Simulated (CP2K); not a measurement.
# LiH (SMILES [LiH]) at PBE0/TZV2P-MOLOPT-PBE0-GTH (core potential)

Aim: the energy change on altering one bond length of LiH at PBE0/TZV2P-MOLOPT-PBE0-GTH (core potential), from 2 runs. 

Program for the calculation: CP2K 2026.2.

**1. The structure to begin with**

The species is LiH (2 atoms), meant as a singlet with charge 0. As SMILES, `[LiH]`. The bond length is the measured one.

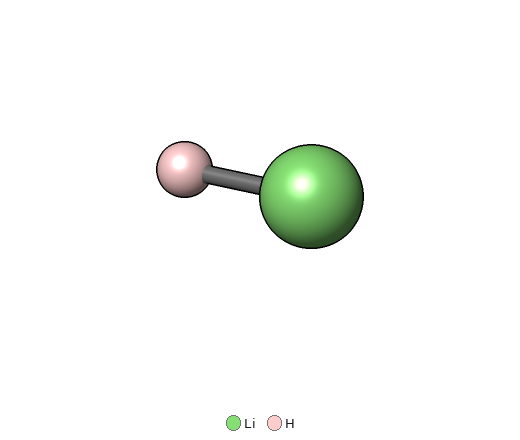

Viewed from a chosen angle; lithium green, hydrogen pink.

**2. The energy at PBE0/TZV2P-MOLOPT-PBE0-GTH (core potential)**

qs.inp

```
&GLOBAL
    PROJECT qs
    RUN_TYPE ENERGY
    PRINT_LEVEL MEDIUM
&END GLOBAL

&FORCE_EVAL
    METHOD Quickstep
    &DFT
        BASIS_SET_FILE_NAME BASIS_MOLOPT_UZH
        BASIS_SET_FILE_NAME BASIS_ADMM_UZH
        POTENTIAL_FILE_NAME POTENTIAL_UZH
        CHARGE 0
        MULTIPLICITY 1
        &QS
            METHOD GPW
            EPS_DEFAULT 1.0E-10
        &END QS
        &MGRID
            CUTOFF 400
            REL_CUTOFF 50
            NGRIDS 4
        &END MGRID
        ! cluster boundary conditions
        &POISSON
            PERIODIC NONE
            POISSON_SOLVER MULTIPOLE
        &END POISSON
        &SCF
            SCF_GUESS ATOMIC
            EPS_SCF 1.0E-06
            MAX_SCF 100
            ADDED_MOS 5
            &DIAGONALIZATION
                ALGORITHM STANDARD
            &END DIAGONALIZATION
            &MIXING
                METHOD DIRECT_P_MIXING
                ALPHA 0.4
            &END MIXING
        &END SCF
        &XC
            &XC_FUNCTIONAL
                &PBE
                    SCALE_X 0.75
                    SCALE_C 1.0
                &END PBE
            &END XC_FUNCTIONAL
            ! exact exchange
            &HF
                FRACTION 0.25
                &SCREENING
                    EPS_SCHWARZ 1.0E-09
                    SCREEN_ON_INITIAL_P F
                &END SCREENING
                &INTERACTION_POTENTIAL
                    POTENTIAL_TYPE COULOMB
                &END INTERACTION_POTENTIAL
                &MEMORY
                    MAX_MEMORY 1050
                &END MEMORY
            &END HF
        &END XC
        &AUXILIARY_DENSITY_MATRIX_METHOD
            ADMM_TYPE ADMMS
            EXCH_CORRECTION_FUNC PBEX
        &END AUXILIARY_DENSITY_MATRIX_METHOD
        ! extra output
        &PRINT
            &MOMENTS
                PERIODIC F
                REFERENCE COM
                MAX_MOMENT 1
            &END MOMENTS
            &MO ON
                ENERGIES T
                OCCUPATION_NUMBERS T
                NDIGITS 6
                &EACH
                    QS_SCF 0
                &END EACH
                ADD_LAST NUMERIC
            &END MO
            &HIRSHFELD OFF
            &END HIRSHFELD
        &END PRINT
    &END DFT
    ! atoms, cell and kinds
    &SUBSYS
        ! vacuum box
        &CELL
            ABC [angstrom] 9.4 9.4 11
            PERIODIC NONE
        &END CELL
        &COORD
            Li     0.000000     0.000000     0.000000
            H      0.000000     0.000000     1.595700
        &END COORD
        &TOPOLOGY
            &CENTER_COORDINATES
            &END CENTER_COORDINATES
        &END TOPOLOGY
        &KIND Li
            BASIS_SET ORB TZV2P-MOLOPT-PBE0-GTH-q3
            BASIS_SET AUX_FIT admm-tzp-q3
            POTENTIAL GTH-PBE0-q3
        &END KIND
        &KIND H
            BASIS_SET ORB TZV2P-MOLOPT-PBE0-GTH-q1
            BASIS_SET AUX_FIT admm-tzp-q1
            POTENTIAL GTH-PBE0-q1
        &END KIND
    &END SUBSYS
&END FORCE_EVAL
```

On the command line:

```bash
OMP_NUM_THREADS=1 cp2k.psmp qs.inp > qs.out
```

The program printed:

```text
CP2K| version string:                                       CP2K version 2026.2
[...]
 GLOBAL| Method name                                                        CP2K
[...]
 GLOBAL| Run type                                                         ENERGY
[...]
 DFT| Spin restricted Kohn-Sham (RKS) calculation                            RKS
 DFT| Multiplicity                                                             1
[...]
 DFT| Charge                                                                   0
[...]
 FUNCTIONAL| PBE:
 QS| Method:                                                                 GPW
[...]
 QS| Density cutoff [a.u.]:                                                200.0
[...]
 QS| Relative density cutoff [a.u.]:                                        25.0
[...]
                             - Atoms:                                          2
[...]
                             - Spherical basis functions:                     29
[...]
 Number of electrons:                                                          4
[...]
     1 P_Mix/Diag. 0.40E+00    2.3     0.52493817        -7.6711472927 -7.67E+00
[...]
    13 DIIS/Diag.  0.25E-06    2.3     0.00000018        -8.0092148347 -2.91E-12
  *** SCF run converged in    13 steps ***
[...]
  Overlap energy of the core charge distribution:               0.00000000001572
  Self energy of the core charge distribution:                 -7.75521970979010
  Core Hamiltonian energy:                                      0.76320096960708
  Hartree energy:                                               1.15209409899870
  Exchange-correlation energy:                                 -1.64105025583726
  Hartree-Fock Exchange energy:                                -0.52823993765639
  Total energy:                                                -8.00921483466224
[...]
                     Mulliken Population Analysis
 #  Atom  Element  Kind  Atomic population                           Net charge
       1     Li       1          2.747771                              0.252229
       2     H        2          1.252229                             -0.252229
 # Total charge                              4.000000                 -0.000000
[...]
  Dipole moment [Debye]
    X= -0.2991581E-10 Y= -0.2990539E-10 Z= -0.5571173E+01  Total=      5.5711726
 ENERGY| Total FORCE_EVAL ( QS ) energy [hartree]             -8.009214834662240
[...]
```

Run time: 32 s. Hardware: 1 thread of Arm Neoverse V1, shared host; peak memory 0.92 GiB.

**3. The distorted shape at the same level**

molecule.xyz

```xyz
2

Li     0.000000     0.000000    -1.276600
H      0.000000     0.000000     1.595700
```

qs.inp

```
&GLOBAL
  PROJECT qs
  RUN_TYPE ENERGY
  PRINT_LEVEL MEDIUM
&END GLOBAL
&FORCE_EVAL
  METHOD QUICKSTEP
  &DFT
    BASIS_SET_FILE_NAME BASIS_MOLOPT_UZH
    BASIS_SET_FILE_NAME BASIS_ADMM_UZH
    POTENTIAL_FILE_NAME POTENTIAL_UZH
    ! Quickstep
    &QS
      METHOD GPW
      EPS_DEFAULT 1.0E-10
    &END QS
    ! plane-wave cutoff in Ry
    &MGRID
      CUTOFF 400
      REL_CUTOFF 50
      NGRIDS 4
    &END MGRID
    ! no periodic images
    &POISSON
      PERIODIC NONE
      POISSON_SOLVER MULTIPOLE
    &END POISSON
    ! SCF settings
    &SCF
      SCF_GUESS ATOMIC
      EPS_SCF 1.0E-06
      MAX_SCF 50
      &OT
        MINIMIZER CG
        PRECONDITIONER FULL_ALL
      &END OT
      &OUTER_SCF
        EPS_SCF 1.0E-06
        MAX_SCF 10
      &END OUTER_SCF
    &END SCF
    &XC
      &XC_FUNCTIONAL
        &PBE
          SCALE_X 0.75
          SCALE_C 1.0
        &END PBE
      &END XC_FUNCTIONAL
      &HF
        FRACTION 0.25
        &SCREENING
          EPS_SCHWARZ 1.0E-09
        &END SCREENING
        &MEMORY
          MAX_MEMORY 1050
        &END MEMORY
      &END HF
    &END XC
    &AUXILIARY_DENSITY_MATRIX_METHOD
      ADMM_TYPE ADMMS
      EXCH_CORRECTION_FUNC PBEX
    &END AUXILIARY_DENSITY_MATRIX_METHOD
    ! extra output
    &PRINT
      &MOMENTS
        PERIODIC F
        REFERENCE COM
        MAX_MOMENT 1
      &END MOMENTS
      &MO_CUBES
        NLUMO 3
        NHOMO -1
        WRITE_CUBE F
      &END MO_CUBES
      &HIRSHFELD OFF
      &END HIRSHFELD
    &END PRINT
  &END DFT
  ! atoms, cell and kinds
  &SUBSYS
    ! box in angstrom
    &CELL
      ABC 9.4 9.4 12.3
      PERIODIC NONE
    &END CELL
    &TOPOLOGY
      COORD_FILE_NAME molecule.xyz
      COORD_FILE_FORMAT XYZ
      &CENTER_COORDINATES
      &END CENTER_COORDINATES
    &END TOPOLOGY
    &KIND Li
      BASIS_SET ORB TZV2P-MOLOPT-PBE0-GTH-q3
      BASIS_SET AUX_FIT admm-tzp-q3
      POTENTIAL GTH-PBE0-q3
    &END KIND
    &KIND H
      BASIS_SET ORB TZV2P-MOLOPT-PBE0-GTH-q1
      BASIS_SET AUX_FIT admm-tzp-q1
      POTENTIAL GTH-PBE0-q1
    &END KIND
  &END SUBSYS
&END FORCE_EVAL
```

On the command line:

```bash
OMP_NUM_THREADS=1 cp2k.psmp -i qs.inp > qs.out 2>&1
```

The program printed:

```text
CP2K| version string:                                       CP2K version 2026.2
[...]
 GLOBAL| Method name                                                        CP2K
[...]
 GLOBAL| Run type                                                         ENERGY
[...]
 DFT| Spin restricted Kohn-Sham (RKS) calculation                            RKS
 DFT| Multiplicity                                                             1
[...]
 DFT| Charge                                                                   0
[...]
 FUNCTIONAL| PBE:
 QS| Method:                                                                 GPW
[...]
 QS| Density cutoff [a.u.]:                                                200.0
[...]
 QS| Relative density cutoff [a.u.]:                                        25.0
[...]
                             - Atoms:                                          2
[...]
                             - Spherical basis functions:                     29
[...]
 Number of electrons:                                                          4
[...]
     1 OT CG       0.15E+00    2.5     0.27970925        -7.4733352935 -7.47E+00
[...]
    11 OT CG       0.24E+00    2.5     0.00000033        -7.9454740312 -8.58E-12
  *** SCF run converged in    11 steps ***
[...]
  Overlap energy of the core charge distribution:               0.00000000000000
  Self energy of the core charge distribution:                 -7.75521970979010
  Core Hamiltonian energy:                                      0.62885168336367
  Hartree energy:                                               1.25865760270752
  Exchange-correlation energy:                                 -1.57387610764725
  Hartree-Fock Exchange energy:                                -0.50388749979055
  Total energy:                                                -7.94547403115670
[...]
                     Mulliken Population Analysis
 #  Atom  Element  Kind  Atomic population                           Net charge
       1     Li       1          2.697004                              0.302996
       2     H        2          1.302996                             -0.302996
 # Total charge                              4.000000                  0.000000
[...]
  Dipole moment [Debye]
    X= -0.7558517E-10 Y= -0.7558552E-10 Z= -0.7300374E+01  Total=      7.3003740
[...]
 HOMO - LUMO gap [eV] :    2.496084
 ENERGY| Total FORCE_EVAL ( QS ) energy [hartree]             -7.945474031156705
[...]
```

It took 46 s on 1 thread of Arm Neoverse V1, shared host; peak memory 1 GiB.

**4. Results**

At PBE0/TZV2P-MOLOPT-PBE0-GTH (core potential):

| quantity | value |
| --- | --- |
| first shape: total energy | -8.00921 Eh |
| first shape: dipole moment | 5.57 D |
| first shape: HOMO energy | -5.36 eV |
| first shape: LUMO energy | -0.75 eV |
| first shape: HOMO–LUMO gap | 4.60 eV |
| distorted shape: total energy | -7.94547 Eh |
| distorted shape: dipole moment | 7.30 D |
| distorted shape: HOMO energy | -4.45 eV |
| distorted shape: LUMO energy | -1.95 eV |
| distorted shape: HOMO–LUMO gap | 2.50 eV |
| energy change with the Li1–H2 bond stretched from 1.596 to 2.872 Å | 1.734 eV |

What this shows: One bond (distorted shape) is far stretched, which a spin-restricted single reference describes badly; a broken-symmetry solution may lie lower. With the Li1–H2 bond stretched from 1.596 to 2.872 Å the energy rises by 1.73 eV (167 kJ/mol). The first shape isn't relaxed at this level, so the change isn't measured from a minimum. A restricted reference can't describe the breaking bond well at this length.
